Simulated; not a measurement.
# Band-structure calculation of Cd

The run: band-structure calculation of Cd (1 atom in the cell). Method and program: DFT PBE, scalar-relativistic, plane waves, PAW, no spin polarisation.

The structure was made by a generator, so it may or may not be a known phase. Figures and captions count atoms from 1; the log counts them from 0 in places.

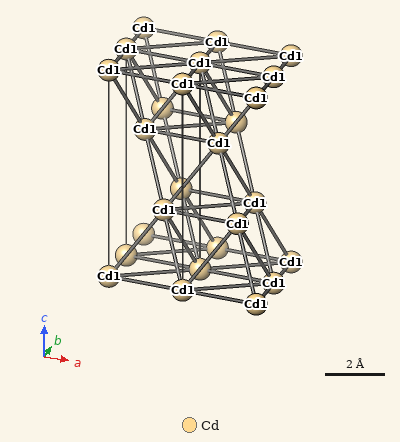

The input geometry (ball-and-stick view of the cell 3 times as large as that of the calculation, set on its symmetry axes, repeated 2 × 2 × 1, seen slightly off an axis; atoms are numbered from 1 in the order of the input).

Input file:
```yaml
crystal:
  lattice:
    - [1.6578895049, 0.957182952, 2.4166732498]
    - [-1.6578895049, 0.957182952, 2.4166732498]
    - [0.0, -1.9143659039, 2.4166732498]
  atoms:
    - { symbol: Cd, position: [0.0, 0.0, 0.0] }
basis:
  ecutwfc: 420
kpoints:
  mp_grid: { grid: [24, 24, 24] }
  band_path:
    path:
      - [[0.0, 0.0, 0.0], [0.5, 0.5, 0.5], [0.72874993, 0.27125007, 0.5]]
      - [[0.5, -0.27125007, 0.27125007], [0.5, 0.0, 0.0], [0.0, 0.0, 0.0], [0.38562504, -0.38562504, 0.0]]
      - [[0.61437496, 0.0, 0.38562504], [0.5, 0.0, 0.5], [0.0, 0.0, 0.0]]
    npoints: 14
hamiltonian:
  xc: pbe
scf:
  occupations: { method: gaussian, width: 0.1 }
  n_extra_bands: 6
output:
  forces: true
  stress: true
  eigenvalues: true
  populations: true
  dos: { projected: true, de: 0.02, nscf_kmesh: { grid: [29, 29, 29] } }
  bader: true
  write_density: true
  write_potential: true
  elf: true
  volumetric_format: npy
```

Run on 1 thread of Arm Neoverse V2, 24 GiB of memory available, shared host.

Run as:
```bash
dft run input.yaml --threads 1 --pin off --max-ram 2560MiB --backend cpu --events-out ev --progress --plain --runs-dir out
```

Output:
```
scf.n_extra_bands = 6 over 10 filled bands (N_el = 20.0): the run solves 16 bands
Engine: dft, aarch64-unknown-linux-gnu
Pseudopotentials: kind: paw
Pseudopotential: Cd, paw, valence charge 20, recommended cutoff 420 eV (normal), Cd.paw
Functional definition: PBE
  parameter kappa = 0.804
  parameter beta = 0.06672455060314922
  exchange = pbe_x(kappa = kappa, mu = beta*pi^2/3)
  correlation = pbe_c(beta = beta)
Crystal: 1 atoms, lattice volume = 23.010 Å³
Basis set: ecut = 420 eV, 471 PW (Γ), exchange–correlation on 48×48×48 points (8 copies of the dense FFT grid, shifted against one another)
Bands: 16, of which v1, the nominal top of the filled ones, is band 10 counted from 1 (9 counted from 0)
Symmetry: 12 space group operations
Space group: R-3m (ITA 166), of the structure as read, at distance tolerance 2.8e-5 Å
k-points: 1313 of 13824
Non-local potential: Cd, projectors of the file, l = 0: 3, l = 1: 2, l = 2: 2, l = 3: 1
PAW form: soft (Blöchl's): semilocal exchange-correlation on the pseudo side does not see the compensation charge
PAW one-centre angular grid: Cd, 590 points (default); XC on 64 Gauss nodes
Initial density: superposition of atomic densities (neutral atoms: chi_scale 0, normalization atom), corrected by the library's trained network
Initial wavefunctions: pseudopotential atomic-orbital guess
Functional: x = pbe(κ = 0.804, μ = 0.2195149727645171), c = pbe(β = 0.06672455060314922)
SCF iter   1: F=—  HF=-8254.448759 eV  |F-HF|=—  |Δ(HF+E_count)|=         —  Δρ=4.51e-4  dr2=2.18e-5  ethr=1.77e-3  ⟨swp⟩=5.3  Hψ=105374  notcnv=0  defer=114
preconditioner: auto → none  [metal: Δε(μ)=0.008 eV  Ē_g=19.201 eV  σ=0.100 eV  W_gap=0.05  n_scr=8 (ndim 8)  ℏωp=26.8 eV  f_vac=0.000  D(μ)=0.32/eV (n_scr^D=0)  sad-step TF]
SCF iter   2: F=—  HF=-8254.448891 eV  |F-HF|=—  |Δ(HF+E_count)|=   1.32e-4  Δρ=2.86e-4  dr2=9.89e-6  ethr=1.09e-7  ⟨swp⟩=2.3  Hψ=45286  notcnv=0  defer=324
SCF iter   3: F=—  HF=-8254.448910 eV  |F-HF|=—  |Δ(HF+E_count)|=   1.90e-5  Δρ=1.51e-4  dr2=4.14e-6  ethr=4.95e-8  ⟨swp⟩=2.0  Hψ=26964  notcnv=0  defer=324
SCF iter   4: F=—  HF=-8254.448908 eV  |F-HF|=—  |Δ(HF+E_count)|=   1.35e-6  Δρ=2.29e-5  dr2=1.07e-7  ethr=2.07e-8  ⟨swp⟩=2.1  Hψ=26450  notcnv=0  defer=324
iter 5 did not close the SCF: its close was put off for the readings that it lacked (scf_convergence_deferred on its scf_iter line)
SCF iter   5: F=-8254.448908 eV  HF=-8254.448908 eV  |F-HF|=2.98e-8  |Δ(HF+E_count)|=   2.66e-9  Δρ=1.21e-5  dr2=3.20e-8  ethr=5.36e-10  ⟨swp⟩=2.0  Hψ=26931  notcnv=0  defer=324
SCF iter   6: F=-8254.448908 eV  HF=-8254.448908 eV  |F-HF|=2.46e-9  |Δ(HF+E_count)|=   1.10e-8  Δρ=3.45e-6  dr2=2.68e-9  ethr=1.60e-10  ⟨swp⟩=8.0  Hψ=115410  notcnv=0
SCF 1 converged in 6 iterations: F = -8254.448908 eV  dr2 = 2.68e-9
  greatest PAW one-centre occupation: 1.000 electrons in one spin orbital (limit 2), on the Cd atom at site 0 (counted from 0), in its partial waves of l = 0
```

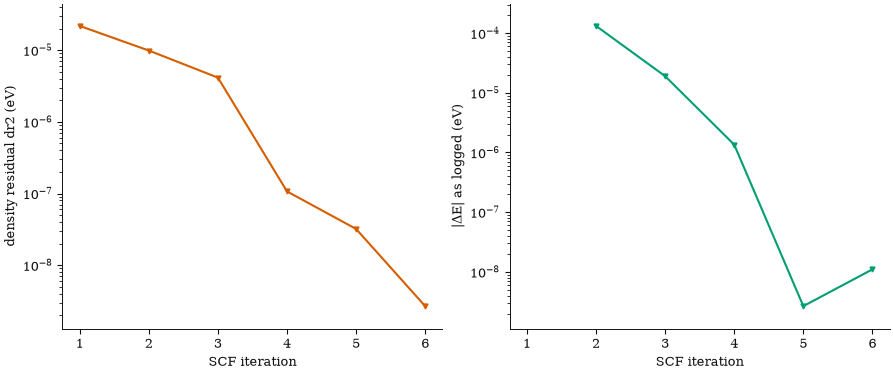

Convergence of the self-consistent field: density residual dr2 and size of the energy change against the SCF iteration. The residual falls at every step.

```
NSCF: frozen V_eff on 101 k-points
NSCF: frozen V_eff on 2255 k-points
SCF converged after 6 iterations
Free energy (F): -8254.448908 eV
Harris-Foulkes:  -8254.448908 eV  (|F-HF|=2.46e-9)
Internal energy: -8254.447324 eV  (E = F + TS)
E sigma→0 (E₀):  -8254.448116 eV
Entropy (-TS):   -0.001584 eV (-1.584 meV/atom)
Fermi energy:    13.442228 eV
--- Per-component energies (eV) ---
  E_band       = -414.715453
  E_kinetic    = 504.629694
  E_local      = -3033.094823  (includes V_loc(G=0)·N_el)
  E_nonlocal   = 32.091208
  E_hartree    = 1421.077651
  E_xc         = -176.968318
  E_vxc        = -221.945300  (∫ρ·V_xc dr)
  E_paw        = -4082.172517  (= ΣΔE_a)
  E_vpaw       = -538.547689  (= ΣTr[D̂ρ^β])
  E_aug_tail   = 0.000013  (compensation charges beyond the density's cutoff)
  E_ewald      = -2920.010234
  E_smearing   = -0.001584  (= −TS)
  E_closure    = -0.000000  (closes the sum)
  Σ components = -8254.448908   (vs F -8254.448908, Δ=0.00e0)
--- Forces (eV/Å), atoms counted from 1 ---
  atom   1  Cd     0.00000000     0.00000000    -0.00000000
  max |Σ_I F_I| component: 2.25e-32 eV/Å
--- Stress (GPa, compression-positive) ---
        0.000428       0.000000       0.000000
       -0.000000       0.000428      -0.000000
        0.000000      -0.000000      -0.012849
  P = ⅓ Tr σ = -0.0040 GPa (-0.040 kbar)
--- Band table (eV; the first three rows and the last of 1313) ---
  k-point 0: bands = ["-89.4278", "-50.4658", "-50.4658", "-50.4573", "4.3054", "4.3054", "4.6396", "4.9075", "4.9075", "5.0960", "25.9237", "26.5394", "26.5394", "30.2090", "30.2090", "30.9105"]
  k-point 1: bands = ["-89.4278", "-50.4661", "-50.4658", "-50.4574", "4.3079", "4.3085", "4.6431", "4.9063", "4.9064", "5.1365", "25.6719", "26.2241", "26.5144", "30.2765", "30.3528", "30.9798"]
  k-point 2: bands = ["-89.4277", "-50.4672", "-50.4659", "-50.4580", "4.3105", "4.3168", "4.6551", "4.9035", "4.9035", "5.2608", "24.5630", "26.1194", "26.4440", "30.2893", "30.4685", "31.0385"]
  k-point 1312: bands = ["-89.4243", "-50.4969", "-50.4747", "-50.4747", "4.0344", "4.4277", "4.4277", "5.2930", "5.2930", "11.9912", "13.4909", "23.8318", "23.8318", "24.9348", "28.1078", "28.1078"]
--- Löwdin populations: 1 site ---
  site symbol       q [e]
     0     Cd     19.5268
  spilling = 0.023661 (of n_electrons = 20.000000)
--- Bader charges: 1 site ---
  site symbol  charge [e]  shift [e]
     0     Cd      0.0000     0.0000
  estimated error of the sums over rays = 4.1e-7 e
```

File bader_charges.tsv:
```
# site	symbol	x_ang	y_ang	z_ang	partial_charge_e	electrons	volume_ang3	relative_density_drop	shared_charge_e	partial_wave_shift_e
# quadrature_error_electrons = 4.1e-7
0	Cd	0.0000	0.0000	0.0000	0.00000	48.00000	23.01	-	0.00000	0.00000
```

File populations.tsv:
```
# site	symbol	l	j	q
# orbitals = lowdin
# n_electrons = 20.000000
# spilling = 0.023661
0	Cd	0_4S	-	1.999256
0	Cd	0_5S	-	1.544923
0	Cd	1_4P	-	5.999664
0	Cd	2_4D	-	9.982930
```

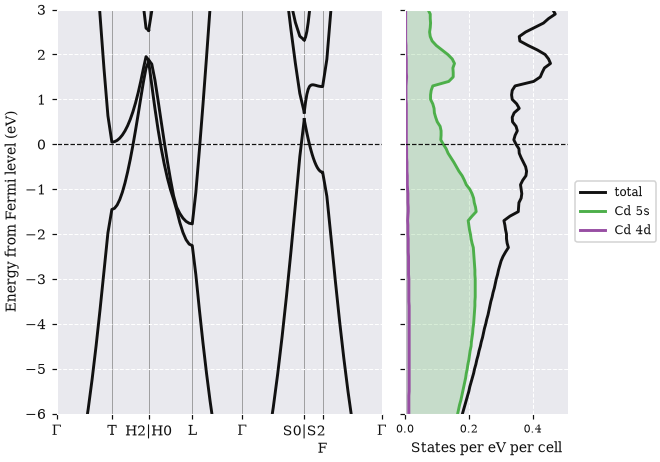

Band structure along Γ–T–H2|H0–L–Γ–S0|S2–F–Γ and density of states (projected on Löwdin-orthogonalised atomic shells), with energies from the Fermi level. Bands cross the Fermi level: a metal at this level of theory.

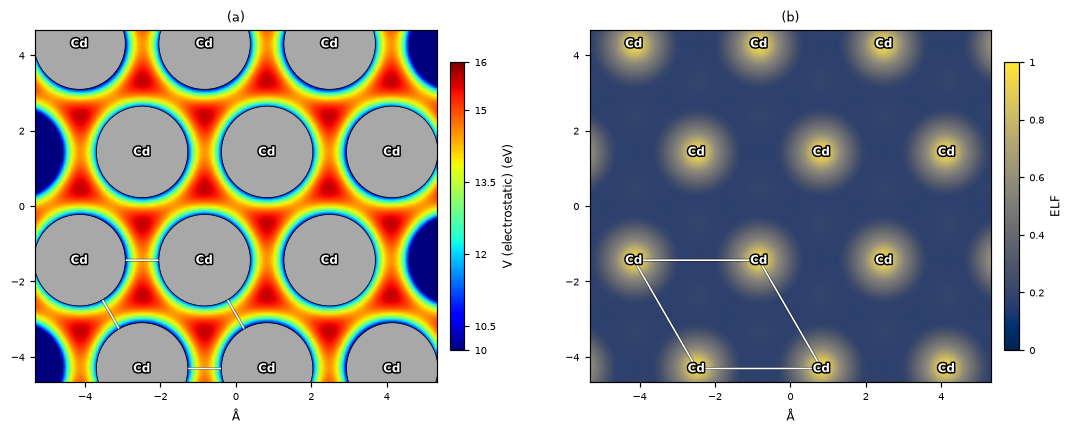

(a) electrostatic potential energy of an electron; (b) electron localisation function on the (001) plane of the conventional cell. Grey discs, where drawn, cover atomic cores. The section cuts through Cd sites. Cd–Cd (3.32 Å): the ELF is about 0.15 at the midpoint; no localised pair between them. The strong features right at Cd lie inside the PAW spheres (semicore, d or f shells) and say nothing about bonding. Outside the cores the potential energy rises away from the atoms and is highest about 1.9 Å from the nearest atoms; outside the discs it spans about 5 eV, and its zero is arbitrary. In a PAW calculation such maps are meaningful between the atoms, not at the nuclei.

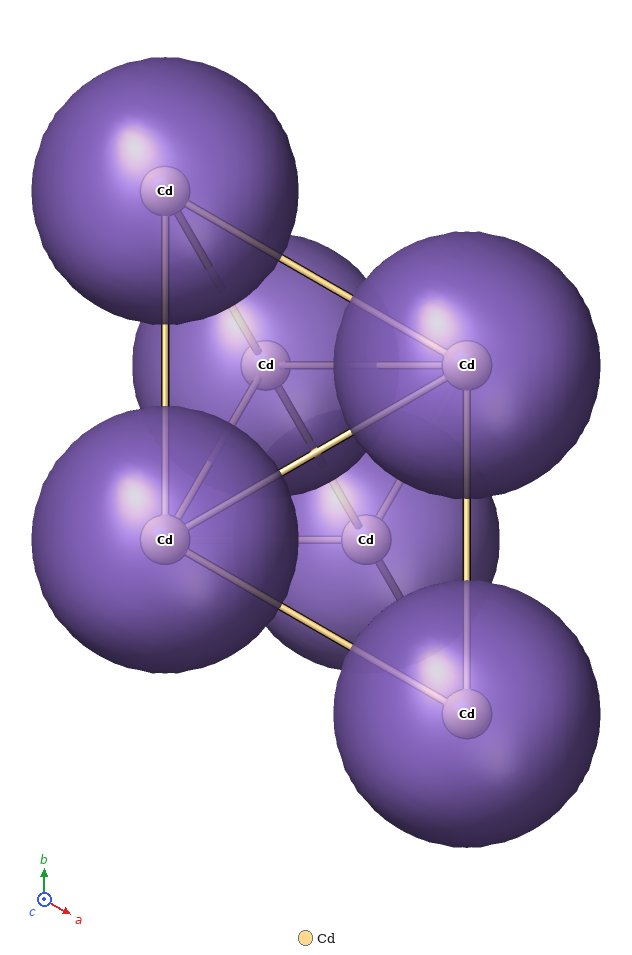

Isosurface of the valence pseudo-density at 0.2 e/Å³ (purple), seen along the c axis. Sticks mark near contacts. The outline is the cell set on symmetry axes. At this value the density breaks into separate islands; it holds about 90 % of the electrons treated as valence (semicore included). It is pinched off along the Cd–Cd (3.08 Å) and Cd–Cd (3.32 Å) contacts. On the grid the lowest density along these lines, outside the cores, is 0.17 e/Å³ (Cd–Cd, 3.08 Å) and 0.12 e/Å³ (Cd–Cd, 3.32 Å).

Summary:

| quantity | value |
| --- | --- |
| outcome | converged |
| space group (tolerance 0.01 Å) | R-3m (166) |
| electrons treated | 20 |
| free energy | −8254.4489 eV |
| Fermi energy | 13.442 eV |
| gap on the k-point mesh | none (metallic) |
| pressure | 0.00 GPa |
| largest force (length of the vector) | under 0.001 eV/Å |
| wall time | 45 s |
| peak memory | 0.79 GiB |
